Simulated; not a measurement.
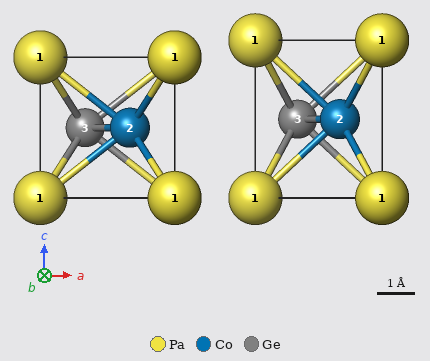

Two geometries of a crystal of PaCoGe (built on the BaPtSb type) (coarse preliminary run), drawn at one scale. One is the start of a relaxation, the other its converged end. The picture is a ball-and-stick view of the cell of the calculation, seen along the b axis.

Theory: DFT LDA, scalar-relativistic, plane waves, PAW. Set-up: plane-wave cutoff 420 eV; k-point mesh 6 × 6 × 4; occupations gaussian; smearing width 0.05 eV; collinear spin; cell relaxed at fixed volume; force threshold 0.04 eV/Å; at most 40 steps.

**Which geometry has the lower energy?**

The left one is the relaxed one. The energy falls by 0.287 eV per cell of the calculation in 3 accepted moves (4 points after the start). All forces vanish by symmetry, so only the cell relaxes. Pressure: −15.36 GPa at the start and −18.68 GPa at the end. At 1 point the geometry stayed and the basis and grid were re-selected for the new cell (energy shift of 3.7 meV per cell of the calculation at most each time). The atoms keep their places relative to the cell (all moves are under 0.005 Å). The drawn cell changes at constant volume: a = b 4.001 → 4.237 Å (+5.9 %), c 4.309 → 3.843 Å (−10.8 %). Near-neighbour distances that change, for instance: Co2–Ge3 2.310 → 2.446 Å, Pa1–Co2 3.159 → 3.110 Å, Pa1–Ge3 3.159 → 3.110 Å. The space group stays P-6m2 (No. 187). The program noted that the starting moments weren't kept. The run took roughly 80 core-seconds on a shared host.
